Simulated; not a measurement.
**Geometry relaxation, with input and output: Ir (part 1 of 2)**

- system: Ir (2 atoms in the cell)
- method: DFT, PBE, plane waves, PAW, no spin polarisation

Figures and captions count atoms from 1; the log counts them from 0 in places.

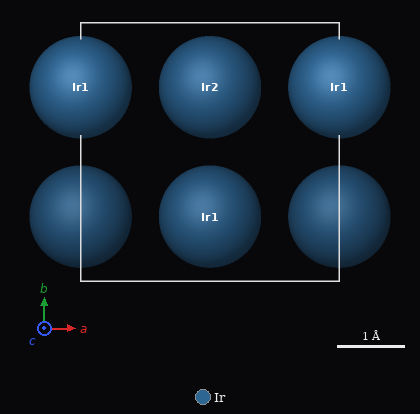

Fig. 1: The structure as given in the input (spheres-only view of the cell 2 times as large as that of the calculation, set on its symmetry axes, along the c axis; atoms are numbered from 1 in the order of the input).

## The input
```yaml
crystal:
  lattice:
    - [-1.9511129674, 1.9511129674, 1.1075821003]
    - [1.9511129674, -1.9511129674, 1.1075821003]
    - [1.9511129674, 1.9511129674, -1.1075821003]
  atoms:
    - { symbol: Ir, position: [-0.375, -0.125, -0.25] }
    - { symbol: Ir, position: [0.375, 0.125, 0.25] }
kpoints:
  mp_grid: { grid: [18, 18, 18] }
scf:
  occupations: { method: cold, width: 0.15 }
hamiltonian:
  xc: pbe
  pseudopotentials: { kind: paw }
output:
  forces: true
  stress: true
  write_density: true
  write_potential: true
  elf: true
  volumetric_format: npy
relax:
  f_tol: 0.005
  max_steps: 30
  cell: { stress_tol: 0.49, fix: [volume] }
```

Hardware: 1 thread of Arm Neoverse V1, 24 GiB of memory available, shared host.

Command:
```bash
dft run input.yaml --threads 1 --pin off --max-ram 2048MiB --backend cpu --events-out ev --progress --plain --runs-dir out
```

## The program's output
```
Engine: dft, aarch64-unknown-linux-gnu
Pseudopotentials: kind: paw
Pseudopotential: Ir, paw, valence charge 17, recommended cutoff 420 eV (normal), Ir.paw
Functional definition: PBE
  parameter kappa = 0.804
  parameter beta = 0.06672455060314922
  exchange = pbe_x(kappa = kappa, mu = beta*pi^2/3)
  correlation = pbe_c(beta = beta)
Crystal: 2 atoms, lattice volume = 16.866 Å³
Basis set: ecut = 420 eV, 327 PW (Γ), exchange–correlation on 40×40×40 points (8 copies of the dense FFT grid, shifted against one another)
Bands: 21, of which v1, the nominal top of the filled ones, is band 17 counted from 1 (16 counted from 0)
Symmetry: 16 space group operations
Space group: I41/amd (ITA 141), of the structure as read, at distance tolerance 2.6e-5 Å
k-points: 480 of 5832
Non-local potential: Ir, projectors of the file, l = 0: 3, l = 1: 2, l = 2: 2, l = 3: 1
PAW form: soft (Blöchl's): semilocal exchange-correlation on the pseudo side does not see the compensation charge
PAW one-centre angular grid: Ir, 590 points (default); XC on 64 Gauss nodes
Initial density: superposition of atomic densities (neutral atoms: chi_scale 0, normalization atom), corrected by the library's trained network
Initial wavefunctions: pseudopotential atomic-orbital guess
Functional: x = pbe(κ = 0.804, μ = 0.2195149727645171), c = pbe(β = 0.06672455060314922)
SCF iter   1: F=—  HF=-23846.977938 eV  |F-HF|=—  |Δ(HF+E_count)|=         —  Δρ=5.32e-2  dr2=2.20e-1  ethr=1.77e-3  ⟨swp⟩=5.2  Hψ=49247  notcnv=0
preconditioner: auto → none  [metal: Δε(μ)=0.013 eV  Ē_g=14.624 eV  σ=0.150 eV  W_gap=0.06  n_scr=4 (ndim 8)  ℏωp=38.4 eV  f_vac=0.000  D(μ)=0.88/eV (n_scr^D=4)  sad-step TF]
SCF iter   2: F=—  HF=-23846.972111 eV  |F-HF|=—  |Δ(HF+E_count)|=   5.83e-3  S|Δr|=    0.00e0  Δρ=2.99e-2  dr2=7.58e-2  ethr=6.48e-4  ⟨swp⟩=1.0  Hψ=13923  notcnv=0
SCF iter   3: F=—  HF=-23846.933389 eV  |F-HF|=—  |Δ(HF+E_count)|=   3.87e-2  S|Δr|=    0.00e0  Δρ=2.01e-3  dr2=2.39e-4  ethr=2.23e-4  ⟨swp⟩=2.1  Hψ=15052  notcnv=0
SCF iter   4: F=—  HF=-23846.933460 eV  |F-HF|=—  |Δ(HF+E_count)|=   7.08e-5  S|Δr|=    0.00e0  Δρ=5.89e-4  dr2=4.31e-5  ethr=7.02e-7  ⟨swp⟩=2.4  Hψ=18894  notcnv=0
SCF iter   5: F=—  HF=-23846.933427 eV  |F-HF|=—  |Δ(HF+E_count)|=   3.31e-5  S|Δr|=    0.00e0  Δρ=7.46e-5  dr2=4.59e-7  ethr=1.27e-7  ⟨swp⟩=2.3  Hψ=17056  notcnv=0  defer=11
SCF iter   6: F=-23846.933427 eV  HF=-23846.933427 eV  |F-HF|=1.86e-9  |Δ(HF+E_count)|=   7.59e-8  S|Δr|=    0.00e0  Δρ=9.67e-6  dr2=4.31e-9  ethr=2.94e-10  ⟨swp⟩=9.7  Hψ=67039  notcnv=0
SCF 1 converged in 6 iterations: F = -23846.933427 eV  dr2 = 4.31e-9
  greatest PAW one-centre occupation: 1.021 electrons in one spin orbital (limit 2), on the Ir atom at site 1 (counted from 0), in its partial waves of l = 1
relax step   1: F+E_penalty+E_count = -23846.93342670 eV  Δ(F+E_penalty+E_count) = +0.000e0 eV  max|allowed force component| = 8.327e-17 eV/Å  Δτ_max = 0.0000 Å  P = +842.918 GPa  Ω = 16.866 Å³  fix = [volume]  reactions: volume +842.918 GPa  (6 SCF iters, dr2 threshold 1.00e-7 eV, accepted)
Initial density: handed on by an earlier stage of this run
Initial wavefunctions: those handed on with the density
iter 1 solved again at ethr=1.77e-5 eV; its pass at ethr=3.10e-3 eV (dr2=6.03e-3 eV) is discarded
SCF iter   1: F=—  HF=-23846.909886 eV  |F-HF|=—  |Δ(HF+E_count)|=         —  Δρ=9.97e-3  dr2=6.18e-3  ethr=1.77e-5  ⟨swp⟩=1.9  Hψ=65546  notcnv=0
preconditioner: auto → none  [metal: Δε(μ)=0.014 eV  Ē_g=14.504 eV  σ=0.150 eV  W_gap=0.06  n_scr=4 (ndim 8)  ℏωp=38.4 eV  f_vac=0.000  D(μ)=0.98/eV (n_scr^D=8)]
SCF iter   2: F=—  HF=-23846.908392 eV  |F-HF|=—  |Δ(HF+E_count)|=   1.49e-3  S|Δr|=    0.00e0  Δρ=4.32e-3  dr2=6.75e-4  ethr=1.77e-5  ⟨swp⟩=2.4  Hψ=16433  notcnv=0
SCF iter   3: F=—  HF=-23846.908423 eV  |F-HF|=—  |Δ(HF+E_count)|=   3.15e-5  S|Δr|=    0.00e0  Δρ=8.08e-4  dr2=1.59e-5  ethr=1.98e-6  ⟨swp⟩=2.2  Hψ=15953  notcnv=0
SCF iter   4: F=—  HF=-23846.908398 eV  |F-HF|=—  |Δ(HF+E_count)|=   2.46e-5  S|Δr|=    0.00e0  Δρ=3.90e-5  dr2=4.84e-8  ethr=5.88e-10  ⟨swp⟩=9.1  Hψ=74253  notcnv=0
SCF iter   5: F=-23846.908398 eV  HF=-23846.908398 eV  |F-HF|=8.66e-10  |Δ(HF+E_count)|=   9.07e-9  S|Δr|=    0.00e0  Δρ=3.18e-6  dr2=1.11e-9  ethr=1.42e-10  ⟨swp⟩=6.3  Hψ=62116  notcnv=0
SCF 2 converged in 5 iterations: F = -23846.908398 eV  dr2 = 1.11e-9
  greatest PAW one-centre occupation: 1.019 electrons in one spin orbital (limit 2), on the Ir atom at site 1 (counted from 0), in its partial waves of l = 1
relax step   2: F+E_penalty+E_count = -23846.90839842 eV  Δ(F+E_penalty+E_count) = +2.503e-2 eV  max|allowed force component| = 5.551e-17 eV/Å  Δτ_max = 0.0000 Å  P = +839.873 GPa  Ω = 16.866 Å³  energy of the carried Pulay correction = -2.136e-4 eV  fix = [volume]  (5 SCF iters, dr2 threshold 2.00e-7 eV, rejected (line search))
iter 1 solved again at ethr=3.09e-6 eV; its pass at ethr=3.10e-3 eV (dr2=1.05e-3 eV) is discarded
SCF iter   1: F=—  HF=-23847.091919 eV  |F-HF|=—  |Δ(HF+E_count)|=         —  Δρ=4.93e-3  dr2=1.18e-3  ethr=3.09e-6  ⟨swp⟩=3.0  Hψ=64625  notcnv=0
preconditioner: auto → none  [metal: Δε(μ)=0.012 eV  Ē_g=14.561 eV  σ=0.150 eV  W_gap=0.05  n_scr=4 (ndim 8)  ℏωp=38.4 eV  f_vac=0.000  D(μ)=1.05/eV (n_scr^D=16)]
SCF iter   2: F=—  HF=-23847.091742 eV  |F-HF|=—  |Δ(HF+E_count)|=   1.77e-4  S|Δr|=    0.00e0  Δρ=2.31e-3  dr2=1.76e-4  ethr=3.09e-6  ⟨swp⟩=2.1  Hψ=15414  notcnv=0
SCF iter   3: F=—  HF=-23847.091753 eV  |F-HF|=—  |Δ(HF+E_count)|=   1.10e-5  S|Δr|=    0.00e0  Δρ=2.92e-4  dr2=2.22e-6  ethr=5.16e-7  ⟨swp⟩=1.7  Hψ=13803  notcnv=0
SCF iter   4: F=—  HF=-23847.091731 eV  |F-HF|=—  |Δ(HF+E_count)|=   2.22e-5  S|Δr|=    0.00e0  Δρ=2.58e-5  dr2=2.08e-8  ethr=6.54e-9  ⟨swp⟩=2.5  Hψ=18804  notcnv=0
SCF iter   5: F=-23847.091731 eV  HF=-23847.091731 eV  |F-HF|=4.66e-10  |Δ(HF+E_count)|=   3.68e-9  S|Δr|=    0.00e0  Δρ=2.61e-6  dr2=6.96e-10  ethr=5.65e-12  ⟨swp⟩=8.2  Hψ=57386  notcnv=0
SCF 3 converged in 5 iterations: F = -23847.091731 eV  dr2 = 6.96e-10
  greatest PAW one-centre occupation: 1.020 electrons in one spin orbital (limit 2), on the Ir atom at site 1 (counted from 0), in its partial waves of l = 1
relax step   3: F+E_penalty+E_count = -23847.09173112 eV  Δ(F+E_penalty+E_count) = -1.583e-1 eV  max|allowed force component| = 8.327e-17 eV/Å  Δτ_max = 0.0000 Å  P = +838.233 GPa  Ω = 16.866 Å³  energy of the carried Pulay correction = -1.022e-4 eV  fix = [volume]  reactions: volume +838.233 GPa  (5 SCF iters, accepted)
iter 1 solved again at ethr=7.70e-10 eV; its pass at ethr=3.10e-3 eV (dr2=2.62e-7 eV) is discarded
SCF iter   1: F=—  HF=-23847.091800 eV  |F-HF|=—  |Δ(HF+E_count)|=         —  Δρ=8.24e-5  dr2=3.94e-7  ethr=7.70e-10  ⟨swp⟩=4.2  Hψ=60320  notcnv=0
preconditioner: auto → none  [metal: Δε(μ)=0.005 eV  Ē_g=14.561 eV  σ=0.150 eV  W_gap=0.02  n_scr=4 (ndim 8)  ℏωp=38.4 eV  f_vac=0.000  D(μ)=1.05/eV (n_scr^D=16)]
SCF iter   2: F=-23847.091780 eV  HF=-23847.091780 eV  |F-HF|=1.30e-9  |Δ(HF+E_count)|=   2.04e-5  S|Δr|=    0.00e0  Δρ=3.70e-5  dr2=4.70e-8  ethr=5.88e-10  ⟨swp⟩=7.3  Hψ=68877  notcnv=0
SCF 4 converged in 2 iterations: F = -23847.091780 eV  dr2 = 4.70e-8
relax step   4: F+E_penalty+E_count = -23847.09177989 eV  Δ(F+E_penalty+E_count) = -4.877e-5 eV  max|allowed force component| = 8.327e-17 eV/Å  Δτ_max = 0.0000 Å  P = +838.196 GPa  Ω = 16.866 Å³  energy of the carried Pulay correction = -1.041e-4 eV  fix = [volume]  reactions: volume +838.196 GPa  (2 SCF iters, dr2 threshold 2.00e-7 eV, accepted)
Basis set: ecut = 420 eV, 327 PW (Γ), exchange–correlation on 48×48×48 points (8 copies of the dense FFT grid, shifted against one another)
Initial wavefunctions: pseudopotential atomic-orbital guess (no wavefunctions were taken with the density)
iter 1 solved again at ethr=3.24e-9 eV; its pass at ethr=3.10e-3 eV (dr2=1.10e-6 eV) is discarded
SCF iter   1: F=—  HF=-23847.091810 eV  |F-HF|=—  |Δ(HF+E_count)|=         —  Δρ=2.23e-4  dr2=5.00e-7  ethr=3.24e-9  ⟨swp⟩=4.6  Hψ=84299  notcnv=0
preconditioner: auto → none  [metal: Δε(μ)=0.006 eV  Ē_g=14.561 eV  σ=0.150 eV  W_gap=0.03  n_scr=4 (ndim 8)  ℏωp=38.4 eV  f_vac=0.000  D(μ)=1.05/eV (n_scr^D=16)]
SCF iter   2: F=—  HF=-23847.091814 eV  |F-HF|=—  |Δ(HF+E_count)|=   3.46e-6  S|Δr|=    0.00e0  Δρ=1.09e-4  dr2=1.05e-7  ethr=1.47e-9  ⟨swp⟩=1.0  Hψ=10081  notcnv=0
SCF iter   3: F=-23847.091815 eV  HF=-23847.091815 eV  |F-HF|=5.02e-9  |Δ(HF+E_count)|=   1.23e-6  S|Δr|=    0.00e0  Δρ=6.73e-6  dr2=4.15e-10  ethr=5.65e-12  ⟨swp⟩=7.7  Hψ=69521  notcnv=0
SCF 5 converged in 3 iterations: F = -23847.091815 eV  dr2 = 4.15e-10
relax step   5: F+E_penalty+E_count = -23847.09181481 eV  Δ(F+E_penalty+E_count) = -3.492e-5 eV  max|allowed force component| = 1.527e-16 eV/Å  Δτ_max = 0.0000 Å  P = +838.177 GPa  Ω = 16.866 Å³  fix = [volume]  reactions: volume +838.177 GPa  stress off target by 4.37e-2 GPa on what of the cell is left free  SCF on the basis re-selected at this cell (its energy is not comparable with the rows above)  (3 SCF iters)
```

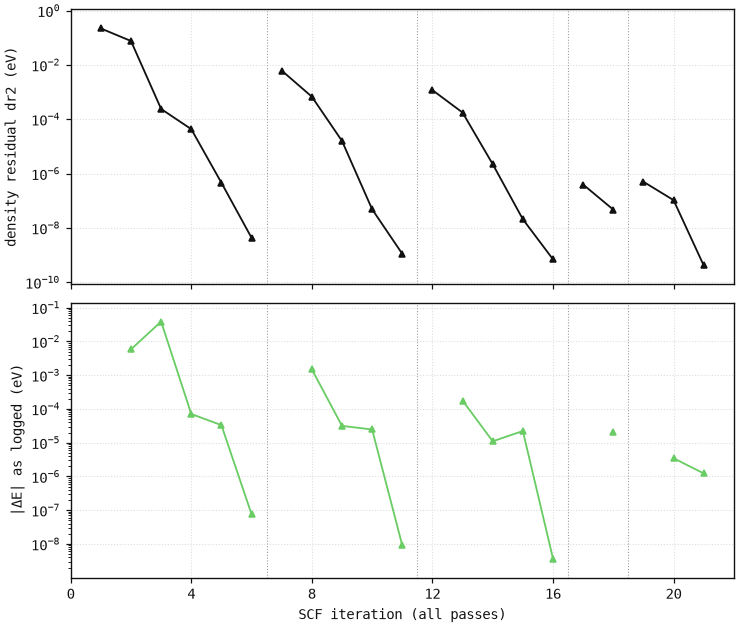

Fig. 2: Convergence of the self-consistent field: density residual dr2 and size of the energy change against the SCF iteration. The dotted lines part the SCF passes of the relaxation: geometry steps, rejected trials and re-solves on a re-selected basis. The 5 passes take 2 to 6 iterations each, 21 in all.

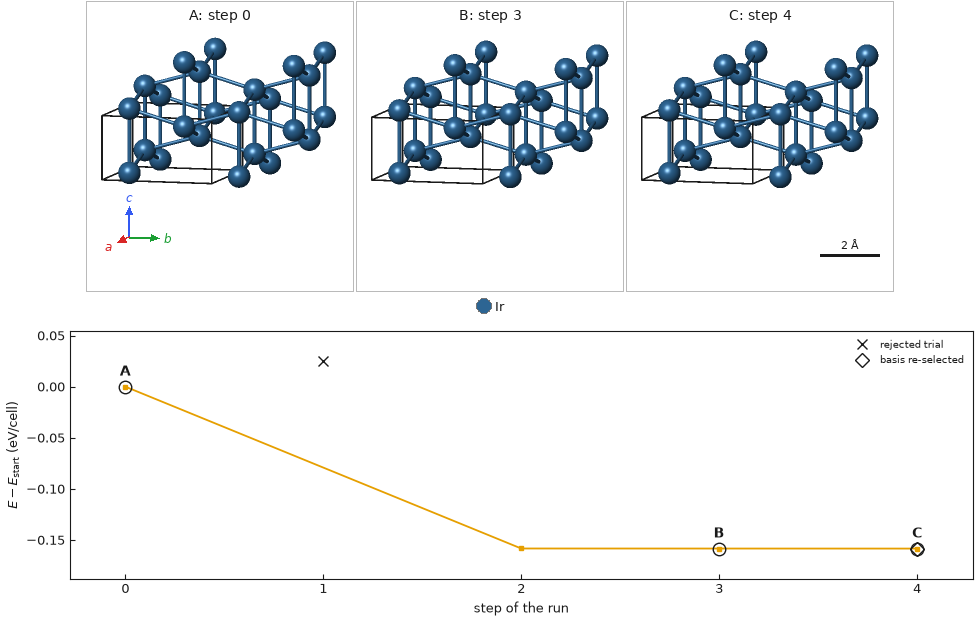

Fig. 3: Frames of the relaxation (ball-and-stick view of the cell 2 times as large as that of the calculation, set on its symmetry axes, repeated 1 × 2 × 2, seen slightly off an axis) above the curves, on which the letters mark them (the first geometry is step 0 here and step 1 in the log).

Timing: the run behind this (2 atoms in its input) took 50 s of wall time on one thread of Arm Neoverse V1. The machine was shared with other jobs. The program was a development build.
